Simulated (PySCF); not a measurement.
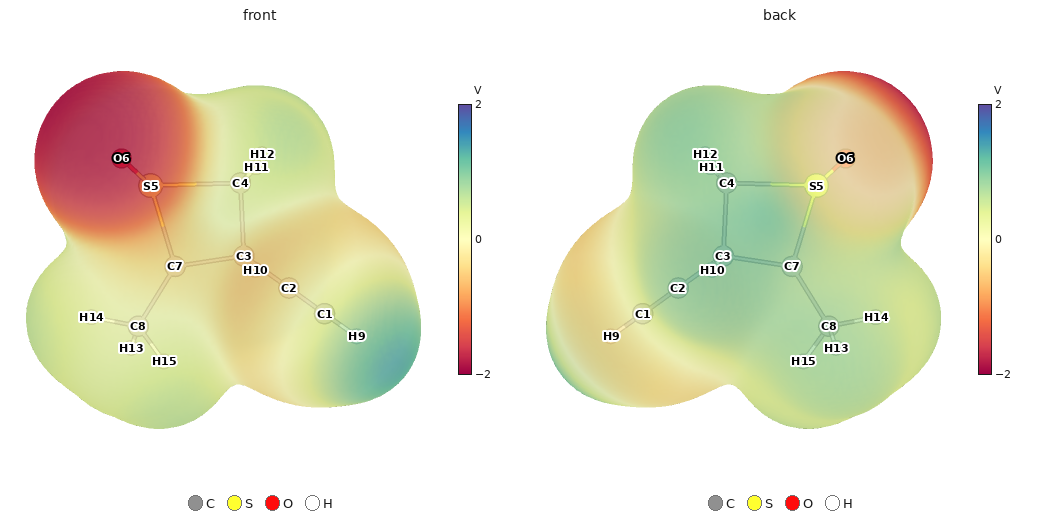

*C6H7OS (doublet). The molecular electrostatic potential painted on the density surface at 0.001 e/bohr³, seen from the front and from behind; the colour scale runs from red (negative) to blue (positive).*

Geometry: GFN2-xTB.

Method: PySCF, UKS B3LYP, pcH-1 on C H O S, non-relativistic, mean-field spin-orbit, GIAO.

```yaml
atoms:
  - { symbol: C, position_ang: [2.4687, -1.2222, -0.4356] }
  - { symbol: C, position_ang: [1.5038, -0.5325, -0.5958] }
  - { symbol: C, position_ang: [0.3245, 0.3046, -0.7206] }
  - { symbol: C, position_ang: [0.4728, 1.7166, -0.1336] }
  - { symbol: S, position_ang: [-1.2102, 1.5823, 0.6866] }
  - { symbol: O, position_ang: [-1.1422, 1.7618, 2.1366] }
  - { symbol: C, position_ang: [-0.7999, -0.0759, 0.1872] }
  - { symbol: C, position_ang: [-1.5503, -1.3343, 0.2781] }
  - { symbol: H, position_ang: [3.3205, -1.8231, -0.3168] }
  - { symbol: H, position_ang: [0.0341, 0.3242, -1.7823] }
  - { symbol: H, position_ang: [1.2460, 1.7787, 0.6262] }
  - { symbol: H, position_ang: [0.5614, 2.5322, -0.8450] }
  - { symbol: H, position_ang: [-2.1761, -1.5010, -0.6077] }
  - { symbol: H, position_ang: [-2.1952, -1.3239, 1.1547] }
  - { symbol: H, position_ang: [-0.8624, -2.1796, 0.3461] }
```

### Which sites attract a positive test charge, and which a negative one?

A positive charge is drawn to the negative regions and a negative charge to the positive ones. The most negative region (about −1.9 V) lies over O6, the most positive (about +1.3 V) over H9. O6 is a likely acceptor of a hydrogen bond.

The PySCF run behind this (15 atoms in its input) took 2.2 min of wall time on one thread of Intel Xeon at 2.7 GHz, with a peak memory of 0.97 GiB. The host was shared, so the time is rough.
